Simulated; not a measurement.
**interstitial Li in Si: molecular dynamics**

Aim: see whether the interstitial stays in its void or moves on. The start is relaxed first. Runs: 120 steps of 1 fs under a Langevin thermostat at 1200 K; 170 steps of 1 fs under a Nosé-Hoover thermostat at 1680 K. The host cell (diamond) has 16 atoms, cell charge +1; the extra atom is the last.

All numbers below are computed with an electronic-structure code (DFT PBE, plane waves, PAW, scalar-relativistic, no spin polarisation).

### 1 The system as given

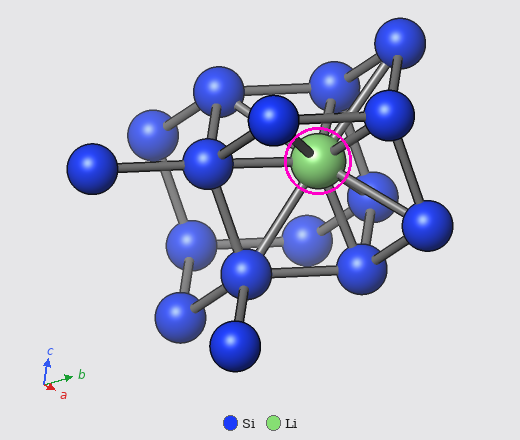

The starting structure, seen slightly off an axis (silicon blue, lithium green). Each atom of the cell is drawn once, at one copy chosen for all pictures, so bonds across the cell's faces may be missing. Ringed: Li17.

Coordinates:

```
CELL_PARAMETERS angstrom
0.00000 5.43000 5.43000
5.43000 0.00000 5.43000
5.43000 5.43000 0.00000
ATOMIC_POSITIONS crystal
Si 0.00000 0.00000 0.00000
Si 0.12500 0.12500 0.12500
Si 0.00000 0.00000 0.50000
Si 0.12500 0.12500 0.62500
Si 0.00000 0.50000 0.00000
Si 0.12500 0.62500 0.12500
Si 0.00000 0.50000 0.50000
Si 0.12500 0.62500 0.62500
Si 0.50000 0.00000 0.00000
Si 0.62500 0.12500 0.12500
Si 0.50000 0.00000 0.50000
Si 0.62500 0.12500 0.62500
Si 0.50000 0.50000 0.00000
Si 0.62500 0.62500 0.12500
Si 0.50000 0.50000 0.50000
Si 0.62500 0.62500 0.62500
Li 0.38284 0.35857 0.87449
```

### 2 Preparing the start

File input.yaml:

```yaml
accuracy: low
crystal:
  lattice:
    - [0.0, 5.43, 5.43]
    - [5.43, 0.0, 5.43]
    - [5.43, 5.43, 0.0]
  atoms:
    - { symbol: Si, position: [0.0, 0.0, 0.0] }
    - { symbol: Si, position: [0.125, 0.125, 0.125] }
    - { symbol: Si, position: [0.0, 0.0, 0.5] }
    - { symbol: Si, position: [0.125, 0.125, 0.625] }
    - { symbol: Si, position: [0.0, 0.5, 0.0] }
    - { symbol: Si, position: [0.125, 0.625, 0.125] }
    - { symbol: Si, position: [0.0, 0.5, 0.5] }
    - { symbol: Si, position: [0.125, 0.625, 0.625] }
    - { symbol: Si, position: [0.5, 0.0, 0.0] }
    - { symbol: Si, position: [0.625, 0.125, 0.125] }
    - { symbol: Si, position: [0.5, 0.0, 0.5] }
    - { symbol: Si, position: [0.625, 0.125, 0.625] }
    - { symbol: Si, position: [0.5, 0.5, 0.0] }
    - { symbol: Si, position: [0.625, 0.625, 0.125] }
    - { symbol: Si, position: [0.5, 0.5, 0.5] }
    - { symbol: Si, position: [0.625, 0.625, 0.625] }
    - { symbol: Li, position: [0.3828369, 0.3585674, 0.8744851] }
total_charge: 1
basis:
  ecutwfc: 420.0
kpoints:
  mp_grid: { grid: [2, 2, 2] }
hamiltonian:
  xc: pbe
scf:
  occupations: { method: fermi_dirac, width: 0.05 }
  lower_state_search: "off"
relax:
  f_tol: 0.08
  max_steps: 25
  adjacent_minimum: "off"
output:
  write_density: true
  write_potential: true
  elf: true
  volumetric_format: npy
```

The run is started by

```
$ dft run input.yaml --threads 1 --pin off --max-ram 3072MiB --backend cpu --events-out ev --progress --plain --runs-dir out
```

What it wrote:

```text
Warning: RAYON_NUM_THREADS=1 ignored (pool sized by the plan → 1); use --threads N
Engine: dft, aarch64-unknown-linux-gnu
Pseudopotentials: kind: paw
Pseudopotential: Si, paw, valence charge 4, recommended cutoff 420 eV (normal), Si.paw
Pseudopotential: Li, paw, valence charge 3, recommended cutoff 420 eV (normal), Li.paw
Functional definition: PBE
  parameter kappa = 0.804
  parameter beta = 0.06672455060314922
  exchange = pbe_x(kappa = kappa, mu = beta*pi^2/3)
  correlation = pbe_c(beta = beta)
Crystal: 17 atoms, lattice volume = 320.206 Å³
Basis set: ecut = 420 eV, 6231 PW (Γ), exchange–correlation on 108×108×108 points (8 copies of the dense FFT grid, shifted against one another)
Bands: 50, of which v1, the nominal top of the filled ones, is band 33 counted from 1 (32 counted from 0)
Symmetry: 1 space group operations
Space group: P1 (ITA 1), of the structure as read, at distance tolerance 6.8e-5 Å
k-points: 8
Non-local potential: Si, projectors of the file, l = 0: 2, l = 1: 2, l = 2: 2
Non-local potential: Li, projectors of the file, l = 0: 3, l = 1: 2, l = 2: 1
PAW form: soft (Blöchl's): semilocal exchange-correlation on the pseudo side does not see the compensation charge
PAW one-centre angular grid: Si, 110 points (default); XC on 64 Gauss nodes
PAW one-centre angular grid: Li, 110 points (default); XC on 64 Gauss nodes
Initial density: superposition of atomic densities (neutral atoms scaled as one to the charged cell's electrons: chi_scale 0, normalization atom), corrected by the library's trained network
Initial wavefunctions: pseudopotential atomic-orbital guess
Functional: x = pbe(κ = 0.804, μ = 0.2195149727645171), c = pbe(β = 0.06672455060314922)
SCF iter   1: F=—  HF=-10382.772828 eV  |F-HF|=—  |Δ(HF+E_count)|=         —  Δρ=4.71e-3  dr2=1.58e-1  ethr=1.77e-3  ⟨swp⟩=11.2  Hψ=2493  notcnv=0  defer=10
preconditioner: auto → Resta (q_TF=auto, 2.097 Å⁻¹)  ε∞=5.3  [insulator: Δε(μ)=0.665 eV  Ē_g=7.995 eV  σ=0.050 eV  W_gap=1.00  n_scr=58 (ndim 8)  ℏωp=16.6 eV  f_vac=0.000  D(μ)=0.03/eV (n_scr^D=0)  ε∞_Penn≈5.3]
SCF iter   2: F=—  HF=-10382.740511 eV  |F-HF|=—  |Δ(HF+E_count)|=   3.23e-2  Δρ=2.70e-3  dr2=4.54e-2  ethr=2.40e-4  ⟨swp⟩=2.0  Hψ=528  notcnv=0  defer=47
SCF iter   3: F=—  HF=-10382.730115 eV  |F-HF|=—  |Δ(HF+E_count)|=   1.04e-2  Δρ=5.04e-4  dr2=1.40e-3  ethr=6.87e-5  ⟨swp⟩=2.1  Hψ=556  notcnv=0  defer=47
SCF iter   4: F=—  HF=-10382.730902 eV  |F-HF|=—  |Δ(HF+E_count)|=   7.87e-4  Δρ=1.52e-4  dr2=9.05e-5  ethr=2.13e-6  ⟨swp⟩=2.1  Hψ=581  notcnv=0  defer=47
SCF iter   5: F=—  HF=-10382.731054 eV  |F-HF|=—  |Δ(HF+E_count)|=   1.53e-4  Δρ=3.38e-5  dr2=3.50e-6  ethr=1.37e-7  ⟨swp⟩=8.2  Hψ=2807  notcnv=0
SCF iter   6: F=-10382.731064 eV  HF=-10382.731064 eV  |F-HF|=7.87e-8  |Δ(HF+E_count)|=   9.55e-6  Δρ=4.45e-6  dr2=8.93e-8  ethr=5.30e-9  ⟨swp⟩=7.1  Hψ=2524  notcnv=0
SCF 1 converged in 6 iterations: F = -10382.731064 eV  dr2 = 8.93e-8
relax step   1: F+E_penalty+E_count = -10382.73106385 eV  Δ(F+E_penalty+E_count) = +0.000e0 eV  max|allowed force component| = 7.901e-1 eV/Å  Δτ_max = 0.0000 Å  (6 SCF iters, dr2 threshold 1.00e-4 eV, accepted)
Initial density: handed on by an earlier stage of this run
Initial wavefunctions: those handed on with the density
iter 1 solved again at ethr=7.08e-5 eV; its pass at ethr=3.10e-3 eV (dr2=4.67e-2 eV) is discarded
SCF iter   1: F=—  HF=-10382.870145 eV  |F-HF|=—  |Δ(HF+E_count)|=         —  Δρ=2.58e-3  dr2=5.17e-2  ethr=7.08e-5  ⟨swp⟩=2.4  Hψ=1340  notcnv=0  defer=48
preconditioner: auto → Resta (q_TF=auto, 2.097 Å⁻¹)  ε∞=5.3  [insulator: Δε(μ)=0.634 eV  Ē_g=7.988 eV  σ=0.050 eV  W_gap=1.00  n_scr=58 (ndim 8)  ℏωp=16.6 eV  f_vac=0.000  D(μ)=0.05/eV (n_scr^D=0)  ε∞_Penn≈5.3]
SCF iter   2: F=—  HF=-10382.859849 eV  |F-HF|=—  |Δ(HF+E_count)|=   1.03e-2  Δρ=1.12e-3  dr2=5.36e-3  ethr=7.08e-5  ⟨swp⟩=2.0  Hψ=483  notcnv=0  defer=48
SCF iter   3: F=—  HF=-10382.858990 eV  |F-HF|=—  |Δ(HF+E_count)|=   8.58e-4  Δρ=3.00e-4  dr2=2.31e-4  ethr=8.12e-6  ⟨swp⟩=2.0  Hψ=525  notcnv=0  defer=48
SCF iter   4: F=-10382.859021 eV  HF=-10382.859019 eV  |F-HF|=1.49e-6  |Δ(HF+E_count)|=   2.90e-5  Δρ=4.04e-5  dr2=6.99e-6  ethr=5.91e-8  ⟨swp⟩=8.9  Hψ=2935  notcnv=0
SCF 2 converged in 4 iterations: F = -10382.859021 eV  dr2 = 6.99e-6
relax step   2: F+E_penalty+E_count = -10382.85902083 eV  Δ(F+E_penalty+E_count) = -1.280e-1 eV  max|allowed force component| = 2.223e-1 eV/Å  Δτ_max = 0.0459 Å  (4 SCF iters, dr2 threshold 3.90e-5 eV, accepted)
SCF iter   1: F=—  HF=-10382.873003 eV  |F-HF|=—  |Δ(HF+E_count)|=         —  Δρ=1.14e-3  dr2=9.31e-3  ethr=1.77e-4  ⟨swp⟩=3.4  Hψ=864  notcnv=0  defer=48
preconditioner: auto → Resta (q_TF=auto, 2.097 Å⁻¹)  ε∞=5.3  [insulator: Δε(μ)=0.633 eV  Ē_g=7.988 eV  σ=0.050 eV  W_gap=1.00  n_scr=58 (ndim 8)  ℏωp=16.6 eV  f_vac=0.000  D(μ)=0.05/eV (n_scr^D=0)  ε∞_Penn≈5.3]
SCF iter   2: F=—  HF=-10382.871010 eV  |F-HF|=—  |Δ(HF+E_count)|=   1.99e-3  Δρ=5.38e-4  dr2=1.59e-3  ethr=1.41e-5  ⟨swp⟩=1.1  Hψ=497  notcnv=0  defer=48
SCF iter   3: F=—  HF=-10382.870627 eV  |F-HF|=—  |Δ(HF+E_count)|=   3.84e-4  Δρ=1.11e-4  dr2=5.10e-5  ethr=2.41e-6  ⟨swp⟩=2.0  Hψ=513  notcnv=0  defer=48
SCF iter   4: F=—  HF=-10382.870624 eV  |F-HF|=—  |Δ(HF+E_count)|=   2.12e-6  Δρ=2.33e-5  dr2=2.45e-6  ethr=7.73e-8  ⟨swp⟩=2.1  Hψ=605  notcnv=0  defer=48
SCF iter   5: F=-10382.870625 eV  HF=-10382.870625 eV  |F-HF|=4.77e-8  |Δ(HF+E_count)|=   4.02e-7  Δρ=4.72e-6  dr2=8.23e-8  ethr=1.52e-10  ⟨swp⟩=7.9  Hψ=2496  notcnv=0
SCF 3 converged in 5 iterations: F = -10382.870625 eV  dr2 = 8.23e-8
relax step   3: F+E_penalty+E_count = -10382.87062494 eV  Δ(F+E_penalty+E_count) = -1.160e-2 eV  max|allowed force component| = 5.022e-2 eV/Å  Δτ_max = 0.0428 Å  (5 SCF iters, accepted)
NSCF: frozen V_eff on 8 k-points
the band table was solved once a step of the walk had ended and its energy, with any forces and stress, was formed, with the checks that follow a solve (2418 applications of the Hamiltonian). They found nothing against the state; the energy, forces and stress were not computed again (output.eigenvalues in the input reference)
SCF converged after 5 iterations
Free energy (F): -10382.870625 eV
Harris-Foulkes:  -10382.870625 eV  (|F-HF|=4.77e-8)
Internal energy: -10382.869623 eV  (E = F + TS)
E sigma→0 (E₀):  -10382.870124 eV
Entropy (-TS):   -0.001002 eV (-0.059 meV/atom)
Fermi energy:    6.786642 eV
--- Per-component energies (eV) ---
  E_band       = 9.643884
  E_kinetic    = 667.494119
  E_local      = -557.262472  (includes V_loc(G=0)·N_el)
  E_nonlocal   = 379.458903
  E_hartree    = 163.897318
  E_xc         = -887.830394
  E_vxc        = -754.408178  (∫ρ·V_xc dr)
  E_paw        = -8226.634675  (= ΣΔE_a)
  E_vpaw       = -53.433181  (= ΣTr[D̂ρ^β])
  E_aug_tail   = 0.000113  (compensation charges beyond the density's cutoff)
  E_ewald      = -1921.992536
  E_smearing   = -0.001002  (= −TS)
  E_closure    = -0.000000  (closes the sum)
  E_deformation_potential = 13.085876  (in the stress; not in F)
  Σ components = -10382.870625   (vs F -10382.870625, Δ=0.00e0)
--- Forces (eV/Å), atoms counted from 1 ---
  atom   1  Si     0.01511510     0.00242556    -0.00208390
  atom   2  Si    -0.01496733     0.01462083     0.00931070
  atom   3  Si    -0.00436750    -0.01720141    -0.00759142
  atom   4  Si    -0.00262023     0.00155647    -0.00165805
  atom   5  Si    -0.01774738     0.00393945    -0.02243161
  atom   6  Si     0.01638493    -0.00179146     0.00070783
  atom   7  Si     0.00248025     0.00096771    -0.00063014
  atom   8  Si    -0.00303635    -0.00705987     0.00529815
  atom   9  Si    -0.00514506    -0.01172239     0.00962740
  atom  10  Si    -0.01544700    -0.00805611    -0.01522794
  atom  11  Si    -0.00375442     0.00733015     0.01691816
  atom  12  Si     0.01762471     0.01053702    -0.01067846
  atom  13  Si    -0.01528820     0.02284436    -0.00329054
  atom  14  Si     0.00575886    -0.00265877     0.00308580
  atom  15  Si    -0.02162536     0.01933797    -0.02116261
  atom  16  Si    -0.00351436    -0.00589463     0.00828041
  atom  17  Li     0.05022003    -0.02919944     0.03155776
  max |Σ_I F_I| component: 7.07e-5 eV/Å
--- Band table (eV; the first three rows and the last of 8) ---
  k-point 0: bands = ["-39.9210", "-5.4987", "-3.2495", "-3.1869", "-3.1861", "-3.1849", "-1.4441", "-1.3965", "-1.3956", "-1.3940", "-1.2960", "-1.2958", "-0.5074", "-0.4919", "-0.4919", "-0.4918", "3.3686", "3.3702", "3.3706", "3.6822", "3.6856", "3.6872", "5.1604", "5.1616", "5.1617", "5.2784", "5.2785", "5.3362", "5.3415", "5.3441", "6.4679", "6.4693", "6.4729", "7.1109", "7.1110", "7.1110", "7.1812", "7.1818", "7.3193", "7.9671", "7.9702", "7.9708", "8.0566", "8.7661", "8.7781", "8.7822", "9.5199", "9.5213", "9.5244", "9.7052"]
  k-point 1: bands = ["-39.9210", "-4.7715", "-4.6442", "-2.9303", "-2.8876", "-2.8854", "-2.7168", "-2.6893", "-2.6885", "-0.1673", "0.0471", "0.0486", "0.1552", "0.1575", "0.1576", "2.3864", "2.5471", "2.8187", "2.8323", "2.8349", "2.9799", "2.9823", "3.0227", "3.9999", "4.0003", "4.2925", "4.2952", "4.3068", "4.3594", "5.6529", "5.6531", "5.7421", "5.7429", "7.6679", "7.8659", "7.8710", "8.0556", "8.0616", "8.0621", "8.4772", "8.5366", "9.6370", "9.6419", "10.0427", "10.0481", "10.6762", "10.8623", "10.8681", "10.9080", "10.9361"]
  k-point 2: bands = ["-39.9210", "-4.7758", "-4.6398", "-2.9289", "-2.8873", "-2.8866", "-2.7148", "-2.6897", "-2.6889", "-0.1740", "0.0480", "0.0482", "0.1566", "0.1569", "0.1574", "2.3889", "2.5511", "2.8206", "2.8320", "2.8325", "2.9819", "2.9829", "3.0231", "3.9989", "3.9990", "4.2976", "4.2988", "4.3003", "4.3600", "5.6471", "5.6472", "5.7456", "5.7460", "7.6532", "7.8698", "7.8711", "8.0577", "8.0614", "8.0617", "8.4732", "8.5398", "9.6467", "9.6480", "10.0455", "10.0478", "10.6775", "10.8625", "10.8652", "10.9085", "10.9393"]
  k-point 7: bands = ["-39.9210", "-4.7691", "-4.6466", "-2.9308", "-2.8871", "-2.8855", "-2.7184", "-2.6887", "-2.6883", "-0.1635", "0.0465", "0.0485", "0.1546", "0.1576", "0.1586", "2.3848", "2.5450", "2.8193", "2.8325", "2.8342", "2.9792", "2.9812", "3.0221", "4.0010", "4.0014", "4.2901", "4.2921", "4.3096", "4.3604", "5.6560", "5.6564", "5.7406", "5.7411", "7.6751", "7.8639", "7.8692", "8.0555", "8.0619", "8.0632", "8.4790", "8.5353", "9.6332", "9.6380", "10.0426", "10.0469", "10.6753", "10.8637", "10.8679", "10.9074", "10.9354"]
--- Relaxed structure (3 steps of the walk, 3 accepted, 0 SCFs on fresh bases) ---
  F+E_penalty+E_count = -10382.87062494 eV   max|allowed force component| = 5.022e-2 eV/Å
  atoms:
    - { symbol: Si, position: [0.0011546317257246203, 0.0001943699111214166, -0.0025403090952853913] }
    - { symbol: Si, position: [0.12335415463409573, 0.12216611063066173, 0.1271715690068444] }
    - { symbol: Si, position: [0.001279501684514408, 0.00034908885164308895, 0.5010231010026912] }
    - { symbol: Si, position: [0.12494969487043922, 0.12509656238287775, 0.6250161957075044] }
    - { symbol: Si, position: [-0.0057728332104363955, 0.5016431547893602, 0.0019268092988863061] }
    - { symbol: Si, position: [0.12343900370297795, 0.6263388322261909, 0.1266973915284007] }
    - { symbol: Si, position: [0.0008896215275110975, 0.4975896497507312, 0.5005899107511027] }
    - { symbol: Si, position: [0.12347745887537775, 0.6265216288114195, 0.6229657745800223] }
    - { symbol: Si, position: [0.5030799451283293, -0.009124710748291492, 0.002938058475393468] }
    - { symbol: Si, position: [0.6272708954595949, 0.12215599764914292, 0.12714930390281498] }
    - { symbol: Si, position: [0.4973648427438149, 0.00033070175041696737, 0.5010058752438674] }
    - { symbol: Si, position: [0.6274261265508851, 0.12221539274014404, 0.6229178831977309] }
    - { symbol: Si, position: [0.5021106192159137, 0.5015845201530291, 0.0018723206520140367] }
    - { symbol: Si, position: [0.6260488666145035, 0.6228832276927679, 0.1248241060584031] }
    - { symbol: Si, position: [0.5024954610672199, 0.5020404986776232, 0.49293163716627475] }
    - { symbol: Si, position: [0.6269936013170059, 0.6264983655203002, 0.6229555806515472] }
    - { symbol: Li, position: [0.3772753080925287, 0.37008400921086154, 0.8750398918717888] }
```

It took 25 s on 1 thread of Arm Neoverse V1, shared host; peak memory 0.55 GiB.

Relaxation path:

```tsv
step	energy from step 1 (eV/cell)	largest force component (eV/Å)
1	0.0000	0.7901
2	-0.1280	0.2223
3	-0.1396	0.0502
```

Step 1 is the start.

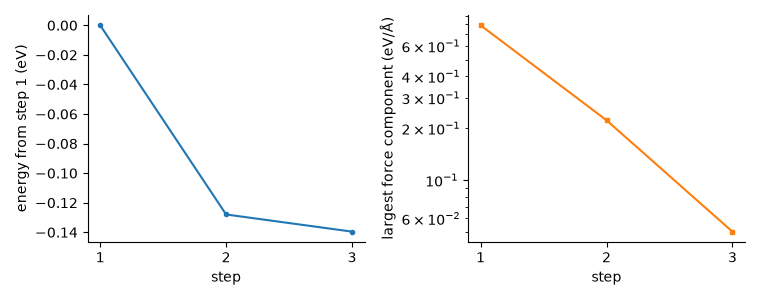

How energy and force went from step to step.

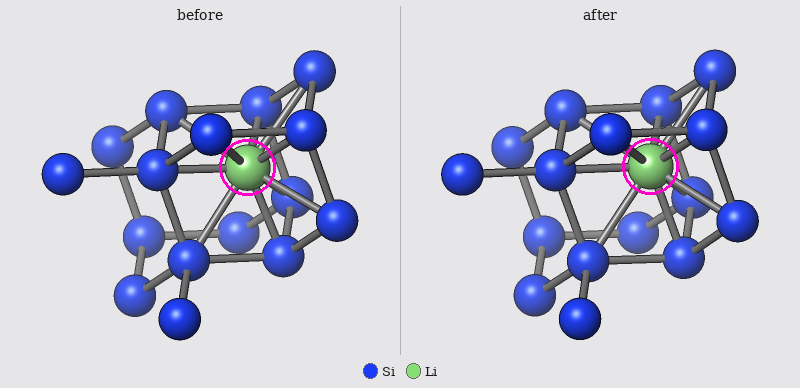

Before and after, at one scale. Each atom of the cell is drawn once, at one copy chosen for all pictures, so bonds across the cell's faces may be missing.

Largest move: Li17, 0.08 Å.

### 3 Run 1

120 steps of 1 fs under a Langevin thermostat at 1200 K, from the relaxed start.

File input.yaml:

```yaml
accuracy: low
crystal:
  lattice:
    - [0.0, 5.43, 5.43]
    - [5.43, 0.0, 5.43]
    - [5.43, 5.43, 0.0]
  atoms:
    - { symbol: Si, position: [0.00115463, 0.00019437, -0.00254031] }
    - { symbol: Si, position: [0.12335415, 0.12216611, 0.12717157] }
    - { symbol: Si, position: [0.0012795, 0.00034909, 0.5010231] }
    - { symbol: Si, position: [0.12494969, 0.12509656, 0.6250162] }
    - { symbol: Si, position: [-0.00577283, 0.50164315, 0.00192681] }
    - { symbol: Si, position: [0.123439, 0.62633883, 0.12669739] }
    - { symbol: Si, position: [0.00088962, 0.49758965, 0.50058991] }
    - { symbol: Si, position: [0.12347746, 0.62652163, 0.62296577] }
    - { symbol: Si, position: [0.50307995, -0.00912471, 0.00293806] }
    - { symbol: Si, position: [0.6272709, 0.122156, 0.1271493] }
    - { symbol: Si, position: [0.49736484, 0.0003307, 0.50100588] }
    - { symbol: Si, position: [0.62742613, 0.12221539, 0.62291788] }
    - { symbol: Si, position: [0.50211062, 0.50158452, 0.00187232] }
    - { symbol: Si, position: [0.62604887, 0.62288323, 0.12482411] }
    - { symbol: Si, position: [0.50249546, 0.5020405, 0.49293164] }
    - { symbol: Si, position: [0.6269936, 0.62649837, 0.62295558] }
    - { symbol: Li, position: [0.37727531, 0.37008401, 0.87503989] }
total_charge: 1
basis:
  ecutwfc: 420.0
kpoints:
  mp_grid: { grid: [2, 2, 2] }
hamiltonian:
  xc: pbe
scf:
  occupations: { method: fermi_dirac, width: 0.05 }
  lower_state_search: "off"
md:
  timestep: 1
  n_steps: 120
  ensemble: nvt_langevin
  temperature: 1200.0
  initial_velocities: maxwell_boltzmann
  seed: 950923
  friction: 0.01
```

The run is started by

```
$ dft run input.yaml --threads 1 --pin off --max-ram 3072MiB --backend cpu --events-out ev --progress --plain --runs-dir out
```

What it wrote (excerpt; [...] marks lines left out):

```text
Warning: md: disabling space-group detection — thermal motion breaks the input geometry's symmetry, so no spatial operation reduces the k-mesh or symmetrises the density; time reversal is kept, so that k and −k are solved as one point where they differ and the mesh holds both, and exact [...]
Warning: RAYON_NUM_THREADS=1 ignored (pool sized by the plan → 1); use --threads N
[...]
[... 3 set-up lines as earlier in the session ...]
[...]
md step     3: t =     3.00 fs  T =   996.3 K  F+E_penalty+E_count = -10382.76520259 eV  E_kin = 2.189209 eV  (6 SCF iters)
[...]
md step     6: t =     6.00 fs  T =   857.0 K  F+E_penalty+E_count = -10382.47813387 eV  E_kin = 1.883122 eV  (4 SCF iters)
[...]
md step     9: t =     9.00 fs  T =   688.6 K  F+E_penalty+E_count = -10382.10236649 eV  E_kin = 1.513213 eV  (4 SCF iters)
[...]
md step    11: t =    11.00 fs  T =   508.7 K  F+E_penalty+E_count = -10381.84820052 eV  E_kin = 1.117814 eV  (4 SCF iters)
md step    12: t =    12.00 fs  T =   487.4 K  F+E_penalty+E_count = -10381.72846335 eV  E_kin = 1.071072 eV  (5 SCF iters)
```

### 4 The output, continued: dynamics from the start

The log, continued (excerpt; [...] marks lines left out):

```text
md step    13: t =    13.00 fs  T =   426.9 K  F+E_penalty+E_count = -10381.61768561 eV  E_kin = 0.938045 eV  (4 SCF iters)
[...]
md step    29: t =    29.00 fs  T =   700.8 K  F+E_penalty+E_count = -10381.78330548 eV  E_kin = 1.539999 eV  (4 SCF iters)
[...]
md step    45: t =    45.00 fs  T =   565.8 K  F+E_penalty+E_count = -10381.69139624 eV  E_kin = 1.243275 eV  (4 SCF iters)
[...]
  atom   3  Si    -2.32086142     0.46904090    -0.20719534
  atom   4  Si     0.44491306     1.03991560     1.72444518
  atom   5  Si    -0.60686807    -0.99965774    -1.11266058
  atom   6  Si     2.13332109     0.53794410    -1.28062697
  atom   7  Si    -1.34771103     1.06399416     1.49068518
  atom   8  Si     0.25069953    -2.22673483     0.14768961
[...]
--- MD trajectory: 120 steps, t = 0.0 → 120.0 fs ---
  final state: T = 802.1 K   F+E_penalty+E_count = -10381.10195473 eV   E_kin = 1.762573 eV
```

Run time: 9.5 min. Hardware: 1 thread of Arm Neoverse V1, shared host; peak memory 0.62 GiB.

(Part 1 of 3 ends here.)
